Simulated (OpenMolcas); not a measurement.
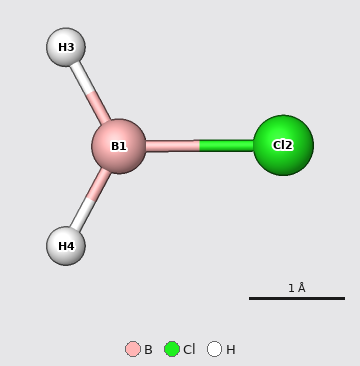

The structure as given in the input (ball-and-stick view, seen on its broad side; atoms are numbered from 1 in the order of the input).

Run report: BH₂Cl, single-point calculation

BH₂Cl, SMILES BCl, computed with FNO-MP2/cc-pV(T+d)Z, RHF (OpenMolcas 26.06).

Some settings of this run were made unusual or wrong on purpose. The geometry comes from this level: PBE0-D4/def2-TZVP.

What the program printed
```
--- Start Module: gateway ---

                                              &GATEWAY

                       available to each process: 1.9 GB of memory, 1 thread

 Basis Set     1 Label: B.CC-PVTPDZ
 Basis set is read from library:.
 basistype.tbl is not found

 Basis Set     2 Label: CL.CC-PVTPDZ
 Basis set is read from library:.
 basistype.tbl is not found

 Basis Set     3 Label: H.CC-PVTPDZ
 Basis set is read from library:.
 basistype.tbl is not found

++    Symmetry information:
      ---------------------

                    Character Table for C1

                             E
                    a        1  x, y, xy, Rz, z, xz, Ry, yz, Rx, I
--

++    Basis set information:
      ----------------------

      Basis set label: B.CC-PVTPDZ.........

      Electronic valence basis set:
      ------------------
      Associated Effective Charge   5.000000 au
      Associated Actual Charge      5.000000 au
      Nuclear Model: Point charge

      Shell  nPrim  nBasis  Cartesian Spherical Contaminant
         s      10       4        X
         p       5       3        X
         d       2       2                 X
         f       1       1                 X

      Basis set label: CL.CC-PVTPDZ.........

      Electronic valence basis set:
      ------------------
      Associated Effective Charge  17.000000 au
      Associated Actual Charge     17.000000 au
      Nuclear Model: Point charge

      Shell  nPrim  nBasis  Cartesian Spherical Contaminant
         s      15       5        X
         p       9       4        X
         d       3       3                 X
         f       1       1                 X

      Basis set label: H.CC-PVTPDZ.........

      Electronic valence basis set:
      ------------------
      Associated Effective Charge   1.000000 au
      Associated Actual Charge      1.000000 au
      Nuclear Model: Point charge

      Shell  nPrim  nBasis  Cartesian Spherical Contaminant
         s       5       3        X
         p       2       2        X
         d       1       1                 X
--

++    Molecular structure info:
      -------------------------

                    ************************************************
                    **** Cartesian Coordinates / bohr, angstrom ****
                    ************************************************

     Center  Label                x              y              z                     x              y              z
        1      B1              -0.220531       0.041007      -0.142296             -0.116700       0.021700      -0.075300
        2      CL2              2.579476      -0.747009       1.362870              1.365000      -0.395300       0.721200
        3      H3              -2.090415      -1.057302       0.454290             -1.106200      -0.559500       0.240400
        4      H4              -0.163650       1.649353      -1.713226             -0.086600       0.872800      -0.906600

                    ***************************************
                    *    InterNuclear Distances / bohr    *
                    ***************************************

               1 B1            2 CL2           3 H3            4 H4
    1 B1       0.000000
    2 CL2      3.275139        0.000000
    3 H3       2.249147        4.767566        0.000000
    4 H4       2.248962        4.767563        3.966929        0.000000

                    *******************************************
                    *    InterNuclear Distances / angstrom    *
                    *******************************************

               1 B1            2 CL2           3 H3            4 H4
    1 B1       0.000000
    2 CL2      1.733129        0.000000
    3 H3       1.190198        2.522887        0.000000
    4 H4       1.190100        2.522886        2.099209        0.000000

                    **************************************
                    *    Valence Bond Angles / degree    *
                    **************************************
                          Atom centers                 Phi
                      3 H3       1 B1       4 H4       123.75
--

            Nuclear Potential Energy             37.78301597 au

--- Stop Module: gateway /rc=_RC_ALL_IS_WELL_ ---

--- Start Module: seward ---

                                              &SEWARD

                       available to each process: 1.9 GB of memory, 1 thread

               SEWARD will generate:
                  Multipole Moment integrals up to order  2
                  Kinetic Energy integrals
                  Nuclear Attraction integrals (point charge)
                  One-Electron Hamiltonian integrals
                  Velocity integrals
                  Orbital angular momentum around (  1.7815  -0.5224   0.9339 )
                  Velocity quadrupole around (  1.7815  -0.5224   0.9339 )
                  RI decomposed two-electron repulsion integrals stored Cholesky style
                   - acCD auxiliary basis
                   - CD Threshold:   1.00E-04

                   Integrals are discarded if absolute value <: 1.00E-14
                   Integral cutoff threshold is set to       <: 1.00E-16

            Nuclear Potential Energy             37.78301597 au

      Basis set specifications :
      Symmetry species         a
      Basis functions           97

--- Stop Module: seward /rc=_RC_ALL_IS_WELL_ ---
--- Module seward spent 1 second ---

--- Start Module: scf ---

                                                &SCF

                       available to each process: 1.9 GB of memory, 1 thread

++    Input section:
      --------------

      Header of the integral files:

      Cartesian coordinates in angstrom:
      -----------------------------------------------------
      No.  Label        X            Y            Z
      -----------------------------------------------------
       1   B1        -0.11670000   0.02170000  -0.07530000
       2   CL2        1.36500000  -0.39530000   0.72120000
       3   H3        -1.10620000  -0.55950000   0.24040000
       4   H4        -0.08660000   0.87280000  -0.90660000
      -----------------------------------------------------
      Nuclear repulsion energy =   37.78301597
--

++    Orbital specifications:
      -----------------------

      Symmetry species               1
                                     a
      Frozen orbitals                0
      Occupied orbitals             12
      Secondary orbitals            85
      Deleted orbitals               0
      Total number of orbitals      97
      Number of basis functions     97
--

      Molecular charge                           0.000

++    Optimization specifications:
      ----------------------------

      SCF Algorithm: LK-RI/DF
      LK screening threshold:                     4.50E-02
      Local-Exchange (LK) algorithm.
       - the density matrix is decomposed
      The actual AO density is used
      Number of density matrices in core                 5
      Maximum number of NDDO SCF iterations            400
      Maximum number of HF SCF iterations              400
      Threshold for SCF energy change             1.00E-02
      Threshold for density matrix                1.00E-01
      Threshold for Fock matrix                   1.00E-01
      Threshold for linear dependence             1.00E-09
      Threshold at which DIIS is turned on        1.50E-01
      Maximum depth in the DIIS procedure                5
      Maximum depth in the BFGS Hessian update          30
      Threshold at which QNR/C2DIIS is turned on  7.50E-02
      Threshold for Norm(delta) (QNR/C2DIIS)      1.00E+00
      All orbitals punched on: SCFORB
--

      Input vectors read from INPORB
      Orbital file label: *Guess orbitals

++ Convergence information
                                   SCF        iterations: Energy and convergence statistics

Iter     Tot. SCF        One-elec.       Two-elec.     Energy      Max Dij or  Max Fij      DNorm      TNorm      AccCon     Time
         Energy          Energy          Energy        Change      Delta Norm                                                in Sec.
   1  -485.230057665  -741.517070483   218.503996845   0.00E+00    2.01E-01*   1.24E-01*    7.10E+00   1.40E+02   None         0.
   2  -485.378943012  -744.707439906   221.545480920  -1.49E-01*   1.19E-01*   4.09E-02     8.06E+00   1.41E+02   EDIIS        0.
   3  -485.394831850  -744.211795613   221.033947790  -1.59E-02*   3.22E-02    1.37E-02     7.85E+00   1.41E+02   c2DIIS       0.
   4  -485.397926677  -744.265614363   221.084671712  -3.09E-03    1.29E-02    5.87E-03     7.92E+00   1.41E+02   QNRc2DIIS    0.

       Convergence after   4 Iterations
--

 *****************************************************************************************************************************
 *                                             SCF/KS-DFT Program, Final results                                             *
 *                                                       Final Results                                                       *
 *****************************************************************************************************************************

::    Total SCF energy                               -485.3979266772
      One-electron energy                            -744.2656143625
      Two-electron energy                             221.0846717122
      Nuclear repulsion energy                         37.7830159731
      Kinetic energy (interpolated)                   485.3724178003
      Virial theorem                                    1.0000525553
      Total spin, S(S+1)                                0.0000000000
      Total spin, S                                     0.0000000000
      Max non-diagonal density matrix element           0.0210575238
      Max non-diagonal Fock matrix element              0.0000229486

      All orbitals with orbital energies smaller than  E(LUMO)+0.5 are printed

++    Molecular orbitals:
      -------------------

      Title: SCF orbitals

      Molecular orbitals for symmetry species 1: a

          Orbital            1         2         3         4         5         6         7         8         9        10
          Energy         -104.8433  -10.5697   -8.0363   -8.0355   -8.0349   -7.6634   -1.1199   -0.7066   -0.5659   -0.5435
          Occ. No.          2.0000    2.0000    2.0000    2.0000    2.0000    2.0000    2.0000    2.0000    2.0000    2.0000

          Orbital           11        12        13        14        15        16        17        18        19        20
          Energy           -0.4886   -0.4407    0.0666    0.1727    0.2143    0.2486    0.2772    0.2801    0.3113    0.3214
          Occ. No.          2.0000    2.0000    0.0000    0.0000    0.0000    0.0000    0.0000    0.0000    0.0000    0.0000

          Orbital           21        22        23        24        25        26
          Energy            0.4281    0.4377    0.4649    0.5039    0.5296    0.5602
          Occ. No.          0.0000    0.0000    0.0000    0.0000    0.0000    0.0000

--

++    Molecular charges:
      ------------------

      Mulliken charges per centre and basis function type
      ---------------------------------------------------

                B1      CL2     H3      H4
      1s       3.0599  5.8782  0.9628  0.9628
      2px      0.6807  3.5856  0.0045  0.0041
      2pz      0.4775  3.7785  0.0029  0.0031
      2py      0.5342  3.8555  0.0034  0.0035
      3d2+     0.0292  0.0110  0.0003  0.0001
      3d1+     0.0293  0.0136  0.0002  0.0003
      3d0      0.0224  0.0047  0.0001  0.0001
      3d1-     0.0244  0.0025  0.0001  0.0002
      3d2-     0.0375  0.0084  0.0002  0.0003
      4f3+     0.0018  0.0005  0.0000  0.0000
      4f2+     0.0031  0.0007  0.0000  0.0000
      4f1+     0.0033  0.0005  0.0000  0.0000
      4f0      0.0008  0.0003  0.0000  0.0000
      4f1-     0.0009  0.0000  0.0000  0.0000
      4f2-     0.0016  0.0004  0.0000  0.0000
      4f3-     0.0033  0.0005  0.0000  0.0000
      Total    4.9099 17.1413  0.9744  0.9744

      N-E      0.0901 -0.1413  0.0256  0.0256

      Total electronic charge=   24.000000

      Total            charge=   -0.000000
--

++    Molecular properties:
      ---------------------

      Charge (e):
                      =   -0.0000
      Dipole Moment (debye):
      Origin of the operator (angstrom)=    0.9427   -0.2765    0.4942
                   X= -7.1857E-01               Y=  2.0234E-01               Z= -3.8640E-01           Total=  8.4059E-01
      Quadrupole Moment (debye*angstrom):
      Origin of the operator (angstrom)=    0.9427   -0.2765    0.4942
                  XX= -1.9722E+01              XY= -4.9339E-01              XZ=  2.9876E-01              YY= -1.9839E+01
                  YZ=  6.9905E-01              ZZ= -1.9612E+01
      In traceless form (debye*angstrom)
                  XX=  3.5425E-03              XY= -7.4008E-01              XZ=  4.4815E-01              YY= -1.7252E-01
                  YZ=  1.0486E+00              ZZ=  1.6897E-01
--

--- Stop Module: scf /rc=_RC_ALL_IS_WELL_ ---

--- Start Module: mbpt2 ---

                                               &MBPT2

                       available to each process: 1.9 GB of memory, 1 thread

WARNING!
Default frozen orbitals as non valence orbitals is overwritten by user input.
Default values:   6

      Cartesian coordinates in angstrom:
      -----------------------------------------------------
      No.  Label        X            Y            Z
      -----------------------------------------------------
       1   B1        -0.11670000   0.02170000  -0.07530000
       2   CL2        1.36500000  -0.39530000   0.72120000
       3   H3        -1.10620000  -0.55950000   0.24040000
       4   H4        -0.08660000   0.87280000  -0.90660000
      -----------------------------------------------------
      Nuclear repulsion energy =   37.78301597

      Contents of RUNFILE file:
      -------------------------

      Symmetry species                           1
                                                 a
      Number of basis functions                 97
      Frozen occupied orbitals                   6
      Active occupied orbitals                   6
      Active external orbitals                  85
      Deleted external orbitals                  0

      Reference numbers of frozen occupied orbitals according to the original input sequence
      symmetry species 1                        1  2  3  4  5  6

      Energies of the active occupied orbitals

      symmetry species 1                    -1.119888     -0.706567     -0.565891     -0.543481     -0.488593
                                            -0.440674

      Energies of the active external orbitals

      symmetry species 1                     0.066596      0.172740      0.214346      0.248565      0.277208
                                             0.280060      0.311322      0.321446      0.428101      0.437656
                                             0.464933      0.503936      0.529647      0.560165      0.612936
                                             0.653849      0.676614      0.780706      0.820512      0.838363
                                             0.856796      0.921610      0.961096      1.099322      1.151600
                                             1.186999      1.205959      1.384163      1.467126      1.540750
                                             1.558904      1.667071      1.714823      1.839467      1.895020
                                             1.937631      2.003609      2.017332      2.093122      2.097010
                                             2.139530      2.152666      2.163346      2.184120      2.201321
                                             2.247305      2.283925      2.408658      2.440427      2.530529
                                             2.573796      2.576937      2.631220      2.666051      2.673276
                                             2.756451      2.890353      2.949718      3.260287      3.390944
                                             3.399677      3.629963      3.660749      3.856724      3.886253
                                             3.983943      4.196730      4.234972      4.257509      4.415608
                                             4.534960      4.643382      4.704553      4.712371      4.896534
                                             4.964567      5.146535      5.538179      5.651563      8.585190
                                             8.655137      8.737243      8.843329      8.882698      9.208679

      ********************************************************************************************************
      *                                               Results                                                *
      ********************************************************************************************************

-------------------------------------------------------
 Start FNO-MP2 section
-------------------------------------------------------

 NOs specified:  40% of the total virtual space
 ------------------------------------------------------
    Symm.     Trace     (Full Dmat)     (Partial Dmat)
 ------------------------------------------------------
       1               0.273214E-01      0.266513E-01
 ------------------------------------------------------
   Sum :               0.273214E-01      0.266513E-01
 ------------------------------------------------------

 Secondary orbitals after selection:  34
 Deleted orbitals after selection:    51

 Energies of the active virtual orbitals

 symmetry species 1                          0.145649      0.365997      0.438579      0.476468      0.508817
                                             0.581074      0.581977      0.633354      0.645542      0.664341
                                             0.701202      0.730664      0.919708      0.924006      1.210793
                                             1.324612      1.353923      1.359224      1.487327      1.549960
                                             1.612001      1.866334      1.875115      2.023386      2.074161
                                             2.202491      2.207595      2.326744      2.353140      2.381175
                                             2.392117      2.395038      2.420489      2.441104

-------------------------------------------------------
 End FNO-MP2 section
-------------------------------------------------------

       SCF energy                           =     -485.3979266772 a.u.
       Second-order correlation energy      =       -0.2753305320 a.u.
       ( Opposite-Spin contribution         =       -0.2095598662 )
       ( Same-Spin contribution             =       -0.0609544840 )
       ( Truncation error estimate          =       -0.0048161819 )

       Total energy                         =     -485.6732572091 a.u.

       Reference weight ( Cref**2 )         =        0.90765

::    Total MBPT2 energy                             -485.6732572091

       Zeroth-order energy (E0)             =     -264.3134843086 a.u.

       Shanks-type energy S1(E)             =     -485.6736005233 a.u.

--- Stop Module: mbpt2 /rc=_RC_ALL_IS_WELL_ ---

.##################.
.# Happy landing! #.
.##################.

    Timing: Wall=2.85 User=2.46 System=0.39
```

This output came from the following input.

Input
```
&GATEWAY
  BasLib=$CurrDir
  Coord=geom.xyz
  Basis=cc-pVTpdZ
  Group=NoSym
  RICD

&SEWARD

&SCF
  Thresholds=0.01 0.1 0.1 1
  PrOrbitals=1 1

&MBPT2
  FNOMP2=0.4
  DoMP2
  Frozen=6
```

File geom.xyz
```
4

B     -0.116700     0.021700    -0.075300
Cl     1.365000    -0.395300     0.721200
H     -1.106200    -0.559500     0.240400
H     -0.086600     0.872800    -0.906600
```

Launched with:
```bash
export MOLCAS_MEM=1860
pymolcas calc.inp > calc.log
```

What the run reported

```tsv
quantity	value
outcome	converged
total energy	−485.673257 hartree
SCF energy	−485.397927 hartree
correlation energy	−0.275331 hartree
basis functions	97
HOMO of the SCF reference	−11.99 eV
LUMO of the SCF reference	1.81 eV
hardware	1 thread of Arm Neoverse V1, 24 GiB of memory available, shared host
wall time	3.3 s
peak memory	0.2 GiB
```

Some settings of this run were drawn to be unusual or wrong (thr set to [0.01, 0.1, 0.1, 1.0] (from default)). It converged; results that depend on the unusual settings are not reference values.
